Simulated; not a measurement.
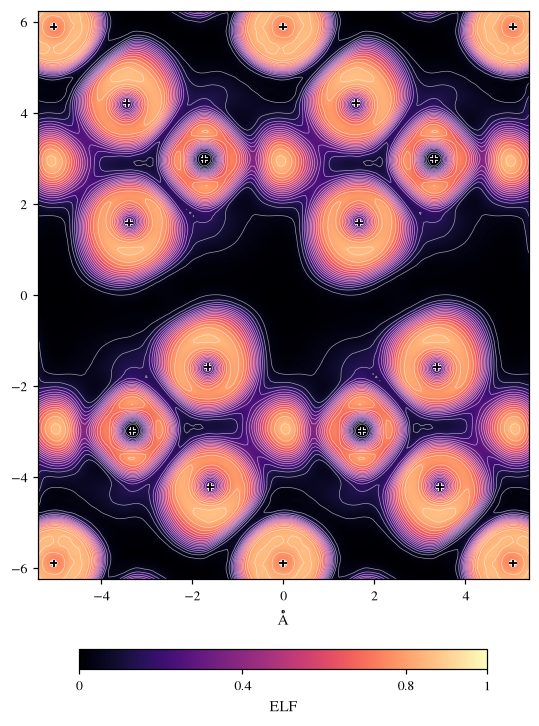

The ELF on a plane through atoms (crosses mark nuclei in the plane).

These are results of DFT PBE, scalar-relativistic, plane waves, PAW, not measurements.

Candidates:
A. CaTa2O4, a = 5.04 Å, b = 11.79 Å, c = 3.00 Å, α = 90.00°, β = 90.00°, γ = 90.00°. Space group Pnnm; a generated structure, not necessarily the stable one.
B. Si5PdW, a = 3.40 Å, b = 4.29 Å, c = 7.33 Å, α = 90.00°, β = 90.00°, γ = 90.00°. Space group Pmmm; a cell that goes back to a database of computed crystals (as listed there, or changed since), not necessarily the ambient phase; a generated structure, not necessarily the stable one; changed on purpose from its base cell (volume × 1.03, shape and atoms relaxed); computed pressure about −4 GPa in this cell.
C. Ga2SnSe, a = 5.94 Å, b = 5.94 Å, c = 12.00 Å, α = 90.00°, β = 90.00°, γ = 90.00°. Space group I-42d; a generated structure, not necessarily the stable one; changed on purpose from its base cell (volume × 0.94, shape and atoms relaxed); computed pressure about 3 GPa in this cell.

Question: Which system is this?

Answer: Candidate A: CaTa2O4 on the (001) plane of the conventional cell, which holds Ca, Ta and O. Ta–O (2.11 Å): the ELF peaks at about 0.80 in the valence shell of O, 0.6 Å from its nucleus, and drops to about 0.15 between the two atoms (no localised pair shows between them). Ca–O (2.32 Å): the ELF is about 0.10 at the midpoint; a largely ionic contact.

Wall times: PBE fixed-volume relaxation (2 runs, 7 to 8 atoms), 80 s to 4.5 min each; PBE single point (14 atoms), 4.7 min. They ran on one thread of Intel Xeon at 2.7 GHz. Launch command: `dft run input.yaml --threads 1 --pin off --max-ram 2560MiB --backend cpu --events-out ev --progress --plain --runs-dir out`. The times give a sense of scale, and aren't a controlled comparison. The hosts were shared with other jobs. The program was a development build.
